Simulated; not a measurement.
# CH4FOSi: geometry relaxation

System: CH4FOSi, multiplicity 2.
Method: B3LYP/def2-SVP, UKS.

Figures and captions count atoms from 1; the log counts them from 0 in places.

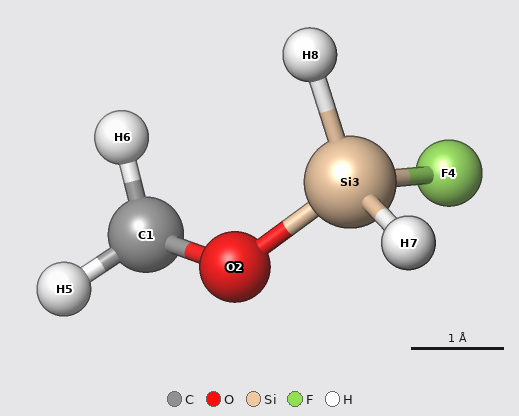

**Figure 1.** The structure as given in the input (ball-and-stick view, seen at a tilt; atoms are numbered from 1 in the order of the input).

### Key numbers

```json
{"quantity": "outcome", "value": "converged"}
{"quantity": "total energy", "value": "−504.856107 hartree"}
{"quantity": "basis functions", "value": "80"}
{"quantity": "largest force", "value": "0.013 eV/Å"}
{"quantity": "⟨S²⟩", "value": "0.753"}
{"quantity": "SCF solution under orbital rotations", "value": "stable"}
{"quantity": "dipole moment", "value": "1.51 D"}
{"quantity": "hardware", "value": "1 thread of Arm Neoverse N1, 24 GiB of memory available, shared host"}
{"quantity": "wall time", "value": "79 s"}
{"quantity": "peak memory", "value": "0.2 GiB"}
```

### Input
```yaml
crystal:
  periodic: [false, false, false]
  atoms:
    - {symbol: C, position_ang: [-0.280200, 1.150700, -0.688400]}
    - {symbol: O, position_ang: [-0.743600, -0.064200, -0.138000]}
    - {symbol: Si, position_ang: [0.168900, -1.127700, 0.679900]}
    - {symbol: F, position_ang: [1.202000, -1.865200, -0.290100]}
    - {symbol: H, position_ang: [-1.135900, 1.813600, -0.823000]}
    - {symbol: H, position_ang: [0.443400, 1.643500, -0.029000]}
    - {symbol: H, position_ang: [-0.748200, -2.141700, 1.231900]}
    - {symbol: H, position_ang: [0.992400, -0.434200, 1.700300]}
basis:
  gaussian: {orbitals: def2-SVP}
magnetization: {spin_polarized: true, initial_magnetization: 1}
hamiltonian: {xc: {name: B3LYP}}
relax: {}
```

Launch command:
```bash
dft run job.yaml --threads 1 --pin off --max-ram 3480MiB --events-out events.jsonl --progress --plain --runs-dir runs
```

### Log
```
The last accepted step is kept in runs//last_step.txt (removed where the run ends without a failure and the disk answers)
Functional definition: B3LYP
  name "B3LYP"
  parameter a0 = 0.2
  parameter ax = 0.72
  parameter ac = 0.81
  exchange = (1 - a0 - ax)*slater_x + ax*b88_x + a0*exact_x
  correlation = (1 - ac)*vwn_rpa_c + ac*lyp_c
828 factors; integrals over basis functions are off by at most 3.3e-4 eV
mean field evaluation 1: about -13733.6384 eV, gradient 3.3e1 eV
mean field evaluation 2: about -13728.9640 eV, gradient 5.0e1 eV
mean field evaluation 4: about -13737.5068 eV, gradient 2.4e0 eV
mean field evaluation 8: about -13737.5405 eV, gradient 4.1e-2 eV
mean field evaluation 16: about -13737.5405 eV, gradient 3.7e-5 eV
mean field -13737.54051884 eV, -504.8453024278 hartree, gradient 3.7e-5 eV, S^2 0.752341; 0 other end points of the search recorded, 0 dependent functions left out
the calculation of the forces begins
reference -13737.54073751 eV, -504.8453104639 hartree; 21, 20 occupied and 59, 60 virtual orbitals, 828 factors
relax step   1: F+E_penalty+E_count = -13737.54051884 eV  Δ(F+E_penalty+E_count) = +0.000e0 eV  max|allowed force component| = 1.972e0 eV/Å  Δτ_max = 0.0000 Å  (27 SCF iters, accepted)
these checks for a lower state are left out or cut short: starts, cluster_reference, orbital_swaps, neighbouring_geometries, increment
828 factors; integrals over basis functions are off by at most 3.3e-4 eV
mean field -13737.76653454 eV, -504.8536083519 hartree, gradient 1.7e-5 eV, S^2 0.752909; 0 other end points of the search recorded, 0 dependent functions left out
the calculation of the forces begins
reference -13737.76675440 eV, -504.8536164316 hartree; 21, 20 occupied and 59, 60 virtual orbitals, 828 factors
relax step   2: F+E_penalty+E_count = -13737.76653454 eV  Δ(F+E_penalty+E_count) = -2.260e-1 eV  max|allowed force component| = 1.451e0 eV/Å  Δτ_max = 0.1308 Å  (29 SCF iters, accepted)
these checks for a lower state are left out or cut short: starts, cluster_reference, orbital_swaps, neighbouring_geometries, increment
828 factors; integrals over basis functions are off by at most 3.3e-4 eV
mean field -13737.82327577 eV, -504.8556935533 hartree, gradient 2.4e-5 eV, S^2 0.753134; 0 other end points of the search recorded, 0 dependent functions left out
the calculation of the forces begins
reference -13737.82349463 eV, -504.8557015963 hartree; 21, 20 occupied and 59, 60 virtual orbitals, 828 factors
relax step   3: F+E_penalty+E_count = -13737.82327577 eV  Δ(F+E_penalty+E_count) = -5.674e-2 eV  max|allowed force component| = 4.990e-1 eV/Å  Δτ_max = 0.0524 Å  (30 SCF iters, accepted)
these checks for a lower state are left out or cut short: starts, cluster_reference, orbital_swaps, neighbouring_geometries, increment
828 factors; integrals over basis functions are off by at most 3.3e-4 eV
mean field evaluation 32: about -13737.8188 eV, gradient 1.1e-1 eV
mean field -13737.82925254 eV, -504.8559131956 hartree, gradient 2.3e-5 eV, S^2 0.753228; 0 other end points of the search recorded, 0 dependent functions left out
the calculation of the forces begins
reference -13737.82947233 eV, -504.8559212730 hartree; 21, 20 occupied and 59, 60 virtual orbitals, 828 factors
relax step   4: F+E_penalty+E_count = -13737.82925254 eV  Δ(F+E_penalty+E_count) = -5.977e-3 eV  max|allowed force component| = 2.385e-1 eV/Å  Δτ_max = 0.0808 Å  (29 SCF iters, accepted)
these checks for a lower state are left out or cut short: starts, cluster_reference, orbital_swaps, neighbouring_geometries, increment
828 factors; integrals over basis functions are off by at most 3.3e-4 eV
mean field -13737.83104027 eV, -504.8559788936 hartree, gradient 1.3e-5 eV, S^2 0.753291; 0 other end points of the search recorded, 0 dependent functions left out
the calculation of the forces begins
reference -13737.83126057 eV, -504.8559869894 hartree; 21, 20 occupied and 59, 60 virtual orbitals, 828 factors
relax step   5: F+E_penalty+E_count = -13737.83104027 eV  Δ(F+E_penalty+E_count) = -1.788e-3 eV  max|allowed force component| = 1.132e-1 eV/Å  Δτ_max = 0.0563 Å  (30 SCF iters, accepted)
these checks for a lower state are left out or cut short: starts, cluster_reference, orbital_swaps, neighbouring_geometries, increment
828 factors; integrals over basis functions are off by at most 3.3e-4 eV
mean field -13737.83363294 eV, -504.8560741726 hartree, gradient 8.9e-5 eV, S^2 0.753257; 0 other end points of the search recorded, 0 dependent functions left out
the calculation of the forces begins
reference -13737.83385255 eV, -504.8560822430 hartree; 21, 20 occupied and 59, 60 virtual orbitals, 828 factors
relax step   6: F+E_penalty+E_count = -13737.83363294 eV  Δ(F+E_penalty+E_count) = -2.593e-3 eV  max|allowed force component| = 1.853e-2 eV/Å  Δτ_max = 0.0467 Å  (27 SCF iters, accepted)
these checks for a lower state are left out or cut short: starts, cluster_reference, orbital_swaps, neighbouring_geometries, increment
828 factors; integrals over basis functions are off by at most 3.3e-4 eV
mean field -13737.83388400 eV, -504.8560833988 hartree, gradient 1.3e-5 eV, S^2 0.753252; 0 other end points of the search recorded, 0 dependent functions left out
the calculation of the forces begins
reference -13737.83410361 eV, -504.8560914693 hartree; 21, 20 occupied and 59, 60 virtual orbitals, 828 factors
relax step   7: F+E_penalty+E_count = -13737.83388400 eV  Δ(F+E_penalty+E_count) = -2.511e-4 eV  max|allowed force component| = 1.301e-2 eV/Å  Δτ_max = 0.0198 Å  (31 SCF iters, accepted)
these checks for a lower state are left out or cut short: starts, cluster_reference, orbital_swaps, neighbouring_geometries, increment
828 factors; integrals over basis functions are off by at most 3.3e-4 eV
mean field -13737.83411668 eV, -504.8560919495 hartree, gradient 1.3e-5 eV, S^2 0.753266; 0 other end points of the search recorded, 0 dependent functions left out
the calculation of the forces begins
reference -13737.83433624 eV, -504.8561000181 hartree; 21, 20 occupied and 59, 60 virtual orbitals, 828 factors
relax step   8: F+E_penalty+E_count = -13737.83411668 eV  Δ(F+E_penalty+E_count) = -2.327e-4 eV  max|allowed force component| = 2.695e-2 eV/Å  Δτ_max = 0.0394 Å  (30 SCF iters, accepted)
these checks for a lower state are left out or cut short: starts, cluster_reference, orbital_swaps, neighbouring_geometries, increment
828 factors; integrals over basis functions are off by at most 3.3e-4 eV
mean field evaluation 64: about -13737.8218 eV, gradient 3.8e-1 eV
mean field -13737.83423157 eV, -504.8560961717 hartree, gradient 9.4e-6 eV, S^2 0.753263; 0 other end points of the search recorded, 0 dependent functions left out
the calculation of the forces begins
reference -13737.83445112 eV, -504.8561042402 hartree; 21, 20 occupied and 59, 60 virtual orbitals, 828 factors
relax step   9: F+E_penalty+E_count = -13737.83423157 eV  Δ(F+E_penalty+E_count) = -1.149e-4 eV  max|allowed force component| = 1.519e-2 eV/Å  Δτ_max = 0.0167 Å  (26 SCF iters, accepted)
these checks for a lower state are left out or cut short: starts, cluster_reference, orbital_swaps, neighbouring_geometries, increment
828 factors; integrals over basis functions are off by at most 3.3e-4 eV
mean field -13737.83431313 eV, -504.8560991689 hartree, gradient 1.3e-5 eV, S^2 0.753263; 0 other end points of the search recorded, 0 dependent functions left out
the calculation of the forces begins
reference -13737.83453273 eV, -504.8561072391 hartree; 21, 20 occupied and 59, 60 virtual orbitals, 828 factors
relax step  10: F+E_penalty+E_count = -13737.83431313 eV  Δ(F+E_penalty+E_count) = -8.156e-5 eV  max|allowed force component| = 9.402e-3 eV/Å  Δτ_max = 0.0290 Å  (31 SCF iters, accepted)
```

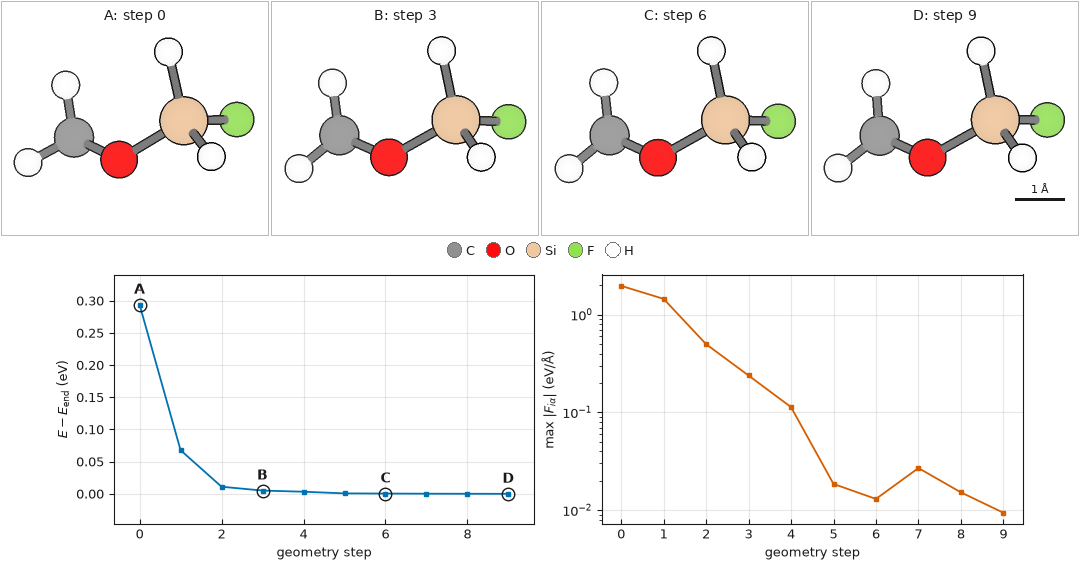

**Figure 2.** Frames of the relaxation (ball-and-stick view, seen at a tilt) above the curves, on which the letters mark them (the first geometry is step 0 here and step 1 in the log).

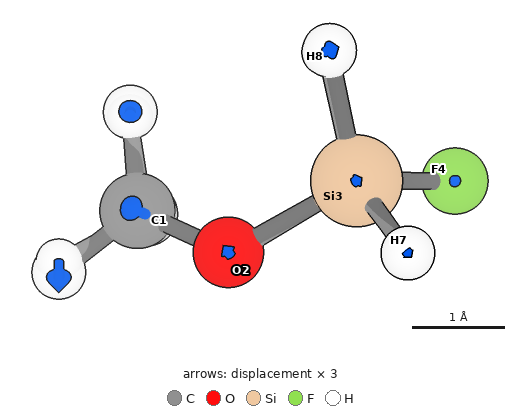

**Figure 3.** Start (faint) and end (solid) with the displacements as blue arrows, magnified 3 times (ball-and-stick view, seen at a tilt). The two geometries are laid on each other by the best rigid fit. Over 9 geometry steps the energy falls by 0.294 eV. Largest force component: 2 eV/Å at the start, 0.0094 eV/Å at the end. The largest move after the best rigid fit is that of C1, 0.19 Å. By element the largest moves are C 0.19 Å, H 0.16 Å, O 0.06 Å, Si 0.04 Å, F 0.03 Å. Among the contacts that change: C1–O2 1.412 → 1.358 Å, O2–Si3 1.623 → 1.663 Å, Si3–F4 1.598 → 1.622 Å. Among the angles that change: H5–C1–H6 108.6° → 121.8°, O2–C1–H6 111.7° → 119.1°, O2–C1–H5 108.3° → 115.4°. (Atoms are counted from 1 in the order of the input.)

```
828 factors; integrals over basis functions are off by at most 3.3e-4 eV
mean field -13737.83431313 eV, -504.8560991689 hartree, gradient 1.3e-5 eV, S^2 0.753263; 1 other end points of the search recorded, 0 dependent functions left out
the calculation of the forces begins
reference -13737.83453273 eV, -504.8561072391 hartree; 21, 20 occupied and 59, 60 virtual orbitals, 828 factors
Total energy: -13737.83453273 eV, -504.8561072391 hartree
Atom 0 at    -0.371061     1.209498    -0.525703 Å, force     0.000157     0.002037     0.001278 eV/Å
Atom 1 at    -0.734630    -0.026972    -0.096714 Å, force     0.003083     0.003292     0.000487 eV/Å
Atom 2 at     0.185975    -1.154882     0.707324 Å, force    -0.003674    -0.008425    -0.009402 eV/Å
Atom 3 at     1.216412    -1.869983    -0.321430 Å, force    -0.000762     0.003975     0.006269 eV/Å
Atom 4 at    -1.168983     1.800362    -0.978686 Å, force     0.003449     0.002715     0.000226 eV/Å
Atom 5 at     0.525592     1.677530    -0.104370 Å, force    -0.005497    -0.001225    -0.003077 eV/Å
Atom 6 at    -0.758391    -2.171320     1.210896 Å, force     0.003785    -0.000516     0.005277 eV/Å
Atom 7 at     1.003885    -0.489433     1.752283 Å, force    -0.000541    -0.001852    -0.001058 eV/Å
Dipole moment:    -0.045409     0.172577     0.257845 e Å
```

### Trajectory as extended XYZ (Å, eV, eV/Å), 10 frames, from step=1 to step=10
```
8
Properties=species:S:1:pos:R:3:forces:R:3 step=1 energy=-13737.54052
C    -0.2802    1.1507   -0.6884   -1.2331  -0.8025   1.9715
O    -0.7436   -0.0642   -0.1380   -0.1048   1.8211  -1.5776
Si    0.1689   -1.1277    0.6799    0.2973  -0.6567   1.2269
F     1.2020   -1.8652   -0.2901    0.5787  -0.4298  -0.6171
H    -1.1359    1.8136   -0.8230   -0.2238   0.0768  -0.8368
H     0.4434    1.6435   -0.0290    0.7765  -0.0651  -0.2823
H    -0.7482   -2.1417    1.2319   -0.0745  -0.0155   0.0497
H     0.9924   -0.4342    1.7003   -0.0164   0.0717   0.0657
8
Properties=species:S:1:pos:R:3:forces:R:3 step=2 energy=-13737.76654
C    -0.3262    1.1762   -0.5898   -0.8151  -0.0273   0.5956
O    -0.7544   -0.0563   -0.1049    0.0187   1.4509  -0.8388
Si    0.1770   -1.1498    0.6891    0.1507  -0.3223   0.7634
F     1.2066   -1.8688   -0.3166    0.2704  -0.2101  -0.3232
H    -1.1630    1.8278   -0.9502    0.6168  -0.5800   0.1246
H     0.5051    1.6738   -0.0417   -0.2298  -0.3132  -0.2889
H    -0.7428   -2.1673    1.2378   -0.0098  -0.0026  -0.0258
H     0.9964   -0.4608    1.7199   -0.0019   0.0046  -0.0069
8
Properties=species:S:1:pos:R:3:forces:R:3 step=3 energy=-13737.82328
C    -0.3513    1.1844   -0.5445   -0.2257   0.4990  -0.0212
O    -0.7575   -0.0329   -0.0957   -0.0288   0.0995  -0.1326
Si    0.1812   -1.1477    0.6953   -0.0018  -0.1365   0.3214
F     1.2062   -1.8639   -0.3298    0.0871  -0.0573  -0.1276
H    -1.1535    1.8059   -0.9884    0.3812  -0.2865   0.1705
H     0.5146    1.6631   -0.0497   -0.2098  -0.1303  -0.1628
H    -0.7451   -2.1679    1.2284    0.0063   0.0160  -0.0220
H     1.0042   -0.4662    1.7280   -0.0085  -0.0040  -0.0257
8
Properties=species:S:1:pos:R:3:forces:R:3 step=4 energy=-13737.82925
C    -0.3650    1.2167   -0.5221   -0.0172  -0.1195   0.0132
O    -0.6976   -0.0420   -0.1284   -0.1322   0.2385  -0.0467
Si    0.1938   -1.1651    0.7054    0.0113   0.0611  -0.0866
F     1.1906   -1.9115   -0.3298    0.0867  -0.0993   0.0051
H    -1.1551    1.7870   -1.0089   -0.1064  -0.0293  -0.0504
H     0.4682    1.7276   -0.0345    0.1282  -0.0107   0.0829
H    -0.7667   -2.1478    1.2381   -0.0090  -0.0445   0.0199
H     1.0307   -0.4900    1.7238    0.0384   0.0038   0.0626
8
Properties=species:S:1:pos:R:3:forces:R:3 step=5 energy=-13737.83104
C    -0.3698    1.2252   -0.5136    0.0229  -0.0845   0.0010
O    -0.7055   -0.0283   -0.1101   -0.0486   0.1132  -0.0023
Si    0.1976   -1.1604    0.7021   -0.0200  -0.0216   0.0347
F     1.1778   -1.9181   -0.3411    0.0722  -0.0408  -0.0256
H    -1.1402    1.7678   -1.0596   -0.0812   0.0088  -0.0329
H     0.4455    1.7484   -0.0074    0.0779   0.0091   0.0528
H    -0.7616   -2.1423    1.2429   -0.0131  -0.0168   0.0018
H     1.0551   -0.5176    1.7304   -0.0101   0.0325  -0.0294
8
Properties=species:S:1:pos:R:3:forces:R:3 step=6 energy=-13737.83363
C    -0.3651    1.2145   -0.5190   -0.0067   0.0176  -0.0024
O    -0.7249   -0.0276   -0.1031   -0.0185   0.0007  -0.0065
Si    0.1910   -1.1582    0.7012    0.0024  -0.0126  -0.0049
F     1.1915   -1.9019   -0.3365    0.0021   0.0020   0.0106
H    -1.1451    1.7788   -1.0340    0.0071  -0.0065   0.0086
H     0.4745    1.7162   -0.0248    0.0066  -0.0040  -0.0055
H    -0.7580   -2.1550    1.2353    0.0049   0.0020  -0.0019
H     1.0348   -0.4920    1.7246    0.0020   0.0008   0.0021
8
Properties=species:S:1:pos:R:3:forces:R:3 step=7 energy=-13737.83388
C    -0.3657    1.2129   -0.5203   -0.0130   0.0086  -0.0063
O    -0.7266   -0.0313   -0.1108   -0.0001   0.0030   0.0089
Si    0.1896   -1.1576    0.7003    0.0002   0.0008  -0.0023
F     1.1979   -1.8996   -0.3307    0.0052  -0.0041   0.0031
H    -1.1507    1.7861   -1.0165   -0.0025   0.0026  -0.0032
H     0.4850    1.7057   -0.0368    0.0107  -0.0075   0.0016
H    -0.7579   -2.1561    1.2329    0.0015  -0.0032  -0.0023
H     1.0270   -0.4854    1.7254   -0.0021  -0.0002   0.0005
8
Properties=species:S:1:pos:R:3:forces:R:3 step=8 energy=-13737.83412
C    -0.3682    1.2103   -0.5221   -0.0007   0.0097   0.0074
O    -0.7329   -0.0324   -0.1094    0.0095   0.0261  -0.0033
Si    0.1872   -1.1560    0.7018   -0.0069  -0.0017  -0.0051
F     1.2073   -1.8881   -0.3248    0.0042   0.0018   0.0017
H    -1.1586    1.7968   -0.9954    0.0182  -0.0158   0.0115
H     0.5067    1.6872   -0.0640   -0.0270  -0.0157  -0.0170
H    -0.7558   -2.1640    1.2246    0.0005   0.0005   0.0015
H     1.0132   -0.4789    1.7328    0.0022  -0.0049   0.0033
8
Properties=species:S:1:pos:R:3:forces:R:3 step=9 energy=-13737.83423
C    -0.3691    1.2100   -0.5235   -0.0035   0.0024   0.0046
O    -0.7340   -0.0306   -0.1060    0.0056   0.0100  -0.0005
Si    0.1859   -1.1559    0.7032    0.0040   0.0050  -0.0020
F     1.2113   -1.8811   -0.3232   -0.0024  -0.0006   0.0007
H    -1.1622    1.7989   -0.9883    0.0120  -0.0075   0.0061
H     0.5141    1.6826   -0.0782   -0.0152  -0.0072  -0.0101
H    -0.7561   -2.1672    1.2211   -0.0014   0.0004  -0.0033
H     1.0088   -0.4819    1.7386    0.0008  -0.0025   0.0045
8
Properties=species:S:1:pos:R:3:forces:R:3 step=10 energy=-13737.83431
C    -0.3711    1.2095   -0.5257    0.0002   0.0020   0.0013
O    -0.7346   -0.0270   -0.0967    0.0031   0.0033   0.0005
Si    0.1860   -1.1549    0.7073   -0.0037  -0.0084  -0.0094
F     1.2164   -1.8700   -0.3214   -0.0008   0.0040   0.0063
H    -1.1690    1.8004   -0.9787    0.0034   0.0027   0.0002
H     0.5256    1.6775   -0.1044   -0.0055  -0.0012  -0.0031
H    -0.7584   -2.1713    1.2109    0.0038  -0.0005   0.0053
H     1.0039   -0.4894    1.7523   -0.0005  -0.0019  -0.0011
```

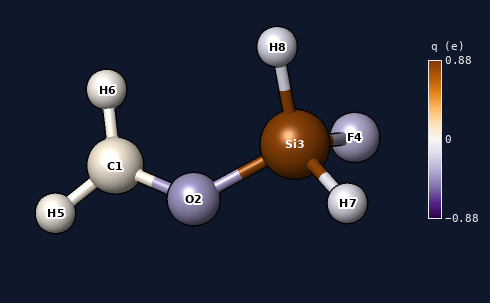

**Figure 4.** Mulliken charges, as the colour of each atom (ball-and-stick view, seen at a tilt; atoms are numbered from 1 in the order of the input). By element: C +0.07, O −0.41, Si +0.84, F −0.34 and H −0.13 to +0.04 e.
